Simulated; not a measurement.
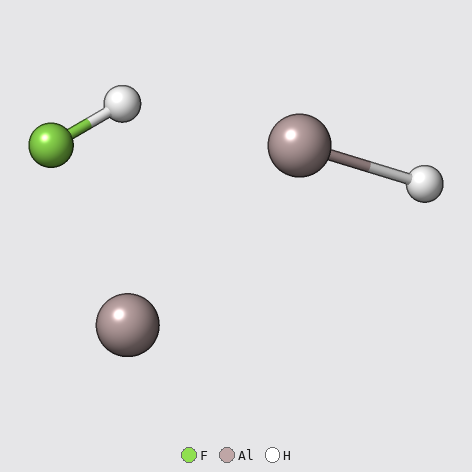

State: neutral, doublet. The computed structure is the end point of a PBE0-D4/def2-TZVP optimisation. No frequency run is at hand to confirm it as a minimum. Properties computed with UHF-CCSD(T), frozen core/def2-TZVPP.

Question: What is the T1 diagnostic?

Answer: 0.028.

Question: What is the ⟨S²⟩ of the determinant?

Answer: 0.866.

Timing: the CCSD(T)/def2-TZVPP run behind this (5 atoms in its input) needed 38 s on 2 threads of Arm Neoverse V2. The host was shared, and the program was a development build.
